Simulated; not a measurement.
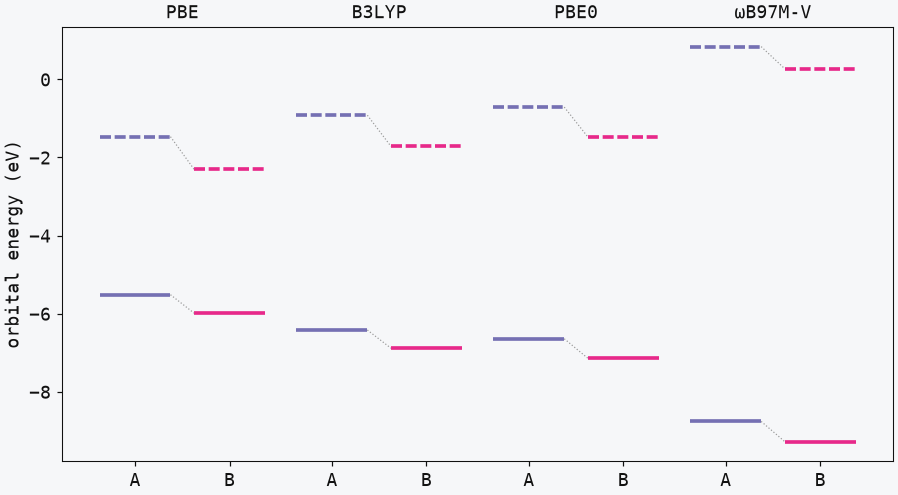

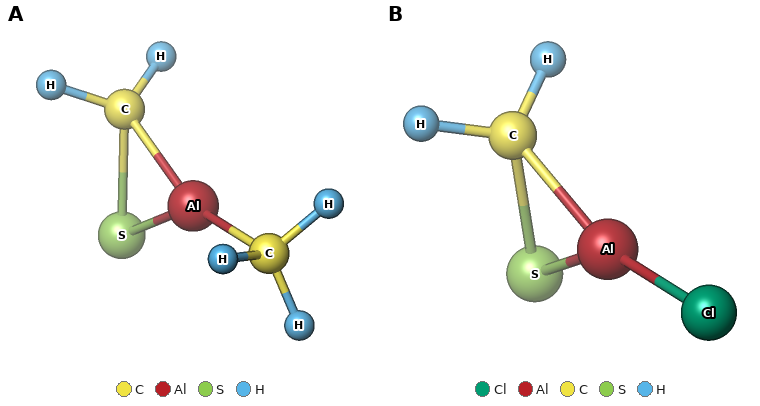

One change: A, C₂H₅AlS (SMILES [CH3][Al]1[CH2][S]1), becomes B, CH₂AlClS (SMILES [Cl][Al]1[CH2][S]1). CH₃ on Al is replaced by Cl. HOMO (solid) and LUMO (dashed) computed in def2-TZVPP at PBE0-D4/def2-TZVP geometries, both minima by their frequencies, gas phase. Empty levels above zero depend strongly on the basis.

Question: What does the change do to HOMO and LUMO?

Answer: PBE: the HOMO falls by 0.47 eV, the LUMO falls by 0.84 eV, and the separation goes from 4.05 to 3.68 eV. B3LYP: the HOMO falls by 0.47 eV, the LUMO falls by 0.80 eV, and the separation goes from 5.50 to 5.17 eV. PBE0: the HOMO falls by 0.50 eV, the LUMO falls by 0.77 eV, and the separation goes from 5.93 to 5.67 eV. ωB97M-V: the HOMO falls by 0.52 eV, the LUMO falls by 0.57 eV, and the separation goes from 9.60 to 9.55 eV.

Question: Do the functionals agree on the effect?

Answer: They agree on the direction for both levels; the HOMO shift lies between −0.52 and −0.47 eV and the LUMO shift between −0.84 and −0.57 eV, while the separations themselves differ by up to 5.9 eV between functionals.
